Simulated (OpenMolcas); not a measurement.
**Single-point calculation, with input and output: AlH$_{2}$ClF (charge −1) (part 1 of 2)**

AlH$_{2}$ClF, charge −1, computed with FNO-MP2/Ahlrichs_VTZ, RHF, in an applied electric field (OpenMolcas 26.06).

A bond length was changed on purpose from its optimised value.

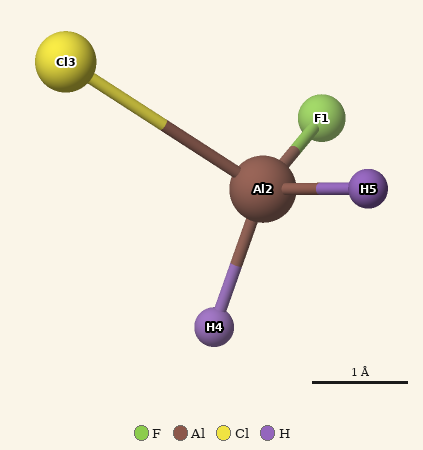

Fig. 1: The input geometry (ball-and-stick view, seen at a tilt; atoms are numbered from 1 in the order of the input). Sticks mark near contacts. Bond lengths as drawn: Al–Cl 2.64 Å, Al–F 1.69 Å and Al–H 1.58 Å.

### Summary

| quantity | value |
| --- | --- |
| outcome | converged |
| total energy | −802.446383 hartree |
| SCF energy | −802.216734 hartree |
| correlation energy | −0.229649 hartree |
| basis functions | 65 |
| HOMO of the SCF reference | −5.71 eV |
| LUMO of the SCF reference | 7.47 eV |
| hardware | 1 thread of Arm Neoverse V2, 24 GiB of memory available, shared host |
| wall time | 3.3 s |
| peak memory | 0.24 GiB |

### Input file
```
* AlClFH2 FNO-MP2

&GATEWAY
  Coord=geom.xyz
  Basis=Ahlrichs_VTZ
  Group=NoSym

&SEWARD
  High

&FFPT
  Dipole
  Z 0.02

&SCF
  Charge=-1
  PrOrbitals=1 2

&MBPT2
  FNOMP2=0.4
  DoMP2
  Frozen=11
```

### File geom.xyz
```
5

F     -1.628504     0.377990     1.087773
Al    -0.522174     0.326140    -0.193317
Cl     1.653880    -0.992940     0.511330
H     -1.167884    -0.457990    -1.409957
H     -0.076254     1.802130    -0.559567
```

Launch command:
```bash
export MOLCAS_MEM=1860
pymolcas test.input > test.log
```

### The program's output
```
--- Start Module: gateway ---

                                              &GATEWAY

                       available to each process: 1.9 GB of memory, 1 thread

++    Symmetry information:
      ---------------------

                    Character Table for C1

                             E
                    a        1  x, y, xy, Rz, z, xz, Ry, yz, Rx, I
--

++    Basis set information:
      ----------------------

      Basis set label: F.AHLRICHS_VTZ.........

      Electronic valence basis set:
      ------------------
      Associated Effective Charge   9.000000 au
      Associated Actual Charge      9.000000 au
      Nuclear Model: Point charge

      Shell  nPrim  nBasis  Cartesian Spherical Contaminant
         s      10       6        X
         p       6       3        X

      Basis set label: AL.AHLRICHS_VTZ.........

      Electronic valence basis set:
      ------------------
      Associated Effective Charge  13.000000 au
      Associated Actual Charge     13.000000 au
      Nuclear Model: Point charge

      Shell  nPrim  nBasis  Cartesian Spherical Contaminant
         s      12       7        X
         p       9       5        X

      Basis set label: CL.AHLRICHS_VTZ.........

      Electronic valence basis set:
      ------------------
      Associated Effective Charge  17.000000 au
      Associated Actual Charge     17.000000 au
      Nuclear Model: Point charge

      Shell  nPrim  nBasis  Cartesian Spherical Contaminant
         s      12       7        X
         p       9       5        X

      Basis set label: H.AHLRICHS_VTZ.........

      Electronic valence basis set:
      ------------------
      Associated Effective Charge   1.000000 au
      Associated Actual Charge      1.000000 au
      Nuclear Model: Point charge

      Shell  nPrim  nBasis  Cartesian Spherical Contaminant
         s       5       3        X
--

++    Molecular structure info:
      -------------------------

                    ************************************************
                    **** Cartesian Coordinates / bohr, angstrom ****
                    ************************************************

     Center  Label                x              y              z                     x              y              z
        1      F1              -3.077427       0.714298       2.055593             -1.628504       0.377990       1.087773
        2      AL2             -0.986766       0.616315      -0.365316             -0.522174       0.326140      -0.193317
        3      CL3              3.125380      -1.876385       0.966274              1.653880      -0.992940       0.511330
        4      H4              -2.206981      -0.865476      -2.664433             -1.167884      -0.457990      -1.409957
        5      H5              -0.144099       3.405532      -1.057428             -0.076254       1.802130      -0.559567

                    ***************************************
                    *    InterNuclear Distances / bohr    *
                    ***************************************

               1 F1            2 AL2           3 CL3           4 H4            5 H5
    1 F1       0.000000
    2 AL2      3.200198        0.000000
    3 CL3      6.809777        4.989632        0.000000
    4 H4       5.052920        2.995090        6.529781        0.000000
    5 H5       5.053519        2.994802        6.533262        5.007939        0.000000

                    *******************************************
                    *    InterNuclear Distances / angstrom    *
                    *******************************************

               1 F1            2 AL2           3 CL3           4 H4            5 H5
    1 F1       0.000000
    2 AL2      1.693472        0.000000
    3 CL3      3.603579        2.640400        0.000000
    4 H4       2.673890        1.584933        3.455411        0.000000
    5 H5       2.674207        1.584781        3.457253        2.650087        0.000000

                    **************************************
                    *    Valence Bond Angles / degree    *
                    **************************************
                          Atom centers                 Phi
                      4 H4       2 AL2      5 H5       113.45
--

            Nuclear Potential Energy            120.96836637 au

--- Stop Module: gateway /rc=_RC_ALL_IS_WELL_ ---

--- Start Module: seward ---

                                              &SEWARD

                       available to each process: 1.9 GB of memory, 1 thread

               SEWARD will generate:
                  Multipole Moment integrals up to order  2
                  Kinetic Energy integrals
                  Nuclear Attraction integrals (point charge)
                  One-Electron Hamiltonian integrals
                  Velocity integrals
                  Orbital angular momentum around (  0.2631  -0.3960   0.7140 )
                  Velocity quadrupole around (  0.2631  -0.3960   0.7140 )
                  Cholesky decomposed two-electron repulsion integrals
                   - CD Threshold:   1.00E-08

                   Integrals are discarded if absolute value <: 1.00E-40
                   Integral cutoff threshold is set to       <: 1.00E-40

            Nuclear Potential Energy            120.96836637 au

      Basis set specifications :
      Symmetry species         a
      Basis functions           65

--- Stop Module: seward /rc=_RC_ALL_IS_WELL_ ---
--- Module seward spent 1 second ---

--- Start Module: ffpt ---

                                               &FFPT

                       available to each process: 1.9 GB of memory, 1 thread

      Header of the ONEINT file:
      --------------------------

      Cartesian coordinates in angstrom:
      -----------------------------------------------------
      No.  Label        X            Y            Z
      -----------------------------------------------------
       1   F1        -1.62850400   0.37799000   1.08777300
       2   AL2       -0.52217400   0.32614000  -0.19331700
       3   CL3        1.65388000  -0.99294000   0.51133000
       4   H4        -1.16788400  -0.45799000  -1.40995700
       5   H5        -0.07625400   1.80213000  -0.55956700
      -----------------------------------------------------
      Nuclear repulsion energy =  120.96836637

      The following tasks will be executed:
      -------------------------------------

      FFPT    DIPO    COMP    COMP0   Z= 0.020000

--- Stop Module: ffpt /rc=_RC_ALL_IS_WELL_ ---

--- Start Module: scf ---

                                                &SCF

                       available to each process: 1.9 GB of memory, 1 thread

++    Input section:
      --------------

      Header of the integral files:

      Cartesian coordinates in angstrom:
      -----------------------------------------------------
      No.  Label        X            Y            Z
      -----------------------------------------------------
       1   F1        -1.62850400   0.37799000   1.08777300
       2   AL2       -0.52217400   0.32614000  -0.19331700
       3   CL3        1.65388000  -0.99294000   0.51133000
       4   H4        -1.16788400  -0.45799000  -1.40995700
       5   H5        -0.07625400   1.80213000  -0.55956700
      -----------------------------------------------------
      Nuclear repulsion energy =  120.91202575
--

++    Orbital specifications:
      -----------------------

      Symmetry species               1
                                     a
      Frozen orbitals                0
      Aufbau                        21
      Start temperature = 0.500
      End temperature   = 0.010
      Temperature Factor= 0.460
      Deleted orbitals               0
      Total number of orbitals      65
      Number of basis functions     65
--

      Molecular charge                          -1.000

++    Optimization specifications:
      ----------------------------

      SCF Algorithm: LK-Cholesky
      LK screening threshold:                     4.50E-02
      Local-Exchange (LK) algorithm.
       - the density matrix is decomposed
      The actual AO density is used
      Number of density matrices in core                 5
      Maximum number of NDDO SCF iterations            400
      Maximum number of HF SCF iterations              400
      Threshold for SCF energy change             1.00E-09
      Threshold for density matrix                1.00E-04
      Threshold for Fock matrix                   1.50E-04
      Threshold for linear dependence             1.00E-09
      Threshold at which DIIS is turned on        1.50E-01
      Maximum depth in the DIIS procedure                5
      Maximum depth in the BFGS Hessian update          30
      Threshold at which QNR/C2DIIS is turned on  7.50E-02
      Threshold for Norm(delta) (QNR/C2DIIS)      1.00E-03
      All orbitals punched on: SCFORB
--

      Input vectors read from INPORB
      Orbital file label: *Guess orbitals

++ Convergence information
                                   SCF        iterations: Energy and convergence statistics

Iter     Tot. SCF        One-elec.       Two-elec.     Energy      Max Dij or  Max Fij      DNorm      TNorm      AccCon     Time
         Energy          Energy          Energy        Change      Delta Norm                                                in Sec.
   1  -798.378531486 -1355.835471557   436.544914319   0.00E+00    2.24E-01*   1.18E+02*    7.70E+00   2.18E+02   None         0.
   2  -799.476440338 -1362.914125746   442.525659657  -1.10E+00*   3.24E-01*   5.61E-01*    1.15E+01   2.20E+02   EDIIS        0.
   3  -800.705627960 -1354.485019615   432.867365904  -1.23E+00*   2.78E-01*   2.32E-01*    8.16E+00   2.17E+02   EDIIS        0.
   4  -801.889653318 -1369.706730708   446.905051638  -1.18E+00*   2.95E-01*   4.86E-01*    6.91E+00   2.21E+02   EDIIS        0.
   5  -802.176499654 -1360.390751666   437.302226260  -2.87E-01*   1.23E-01*   1.01E-01*    6.68E+00   2.18E+02   EDIIS        0.
   6  -802.210562864 -1364.754277749   441.631689134  -3.41E-02*   4.95E-02*   4.84E-02*    6.73E+00   2.20E+02   EDIIS        0.
   7  -802.215647468 -1362.888070613   439.760397393  -5.08E-03*   1.64E-02*   2.43E-02*    6.71E+00   2.19E+02   EDIIS        0.

       Fermi aufbau procedure completed!
      nOcc=   21

   8  -802.216495801 -1363.704425959   440.575904407  -8.48E-04*   1.89E-03*   7.34E-03*    6.71E+00   2.19E+02   c2DIIS       0.
   9  -802.216730699 -1363.449810498   440.321054047  -2.35E-04*   1.28E-03*   7.67E-04*    6.71E+00   2.19E+02   QNRc2DIIS    0.
  10  -802.216732726 -1363.455703111   440.326944633  -2.03E-06*   4.71E-04    5.17E-04*    6.71E+00   2.19E+02   QNRc2DIIS    0.
  11  -802.216733871 -1363.450816734   440.322057111  -1.15E-06*   1.47E-04    3.01E-05     6.71E+00   2.19E+02   QNRc2DIIS    0.
  12  -802.216733894 -1363.452407486   440.323647840  -2.31E-08*   3.37E-05    1.53E-05     6.71E+00   2.19E+02   QNRc2DIIS    0.
  13  -802.216733897 -1363.451687622   440.322927973  -2.69E-09*   9.55E-06    1.76E-06     6.71E+00   2.19E+02   QNRc2DIIS    0.
  14  -802.216733897 -1363.451679364   440.322919715  -1.03E-10    4.91E-07    1.25E-07     6.71E+00   2.19E+02   QNRc2DIIS    0.

       Convergence after  14 Iterations
--

 *****************************************************************************************************************************
 *                                             SCF/KS-DFT Program, Final results                                             *
 *                                                       Final Results                                                       *
 *****************************************************************************************************************************

::    Total SCF energy                               -802.2167338973
      One-electron energy                           -1363.4516793641
      Two-electron energy                             440.3229197153
      Nuclear repulsion energy                        120.9120257515
      Kinetic energy (interpolated)                   802.1891664877
      Virial theorem                                    1.0000343652
      Total spin, S(S+1)                                0.0000000000
      Total spin, S                                     0.0000000000
      Max non-diagonal density matrix element           0.0000004840
      Max non-diagonal Fock matrix element              0.0000000254

      All orbitals with orbital energies smaller than  E(LUMO)+0.5 are printed
```
